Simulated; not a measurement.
# States layer by layer in honeycomb SiGe bilayer, like faces together

The density of states of honeycomb SiGe bilayer, like faces together, projected onto the atoms of each layer (PBE-D3(BJ), 12 × 12 k-points in the plane). Symbols along the top name the layers, the dashed line is the Fermi level. The brightest or darkest 1 % of values share one colour.

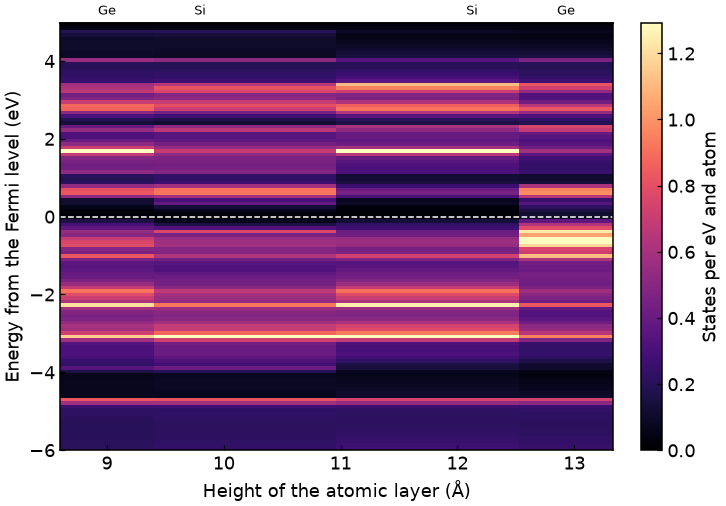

Within 1 eV of the Fermi level the Ge layer at 12.9 Å has the most states, 0.64 per eV and atom, and the Si layer at 12.1 Å the fewest, 0.27. The sheet is a model: the run doesn't tell whether it can be made.

Values given without a source come from calculations.

The run (SCF, bands and DOS, PBE-D3(BJ), SiGe, 4 atoms, k-mesh 12×12×1, cutoff 420 eV) took 72 s on 2 threads of Arm Neoverse N1, shared host.
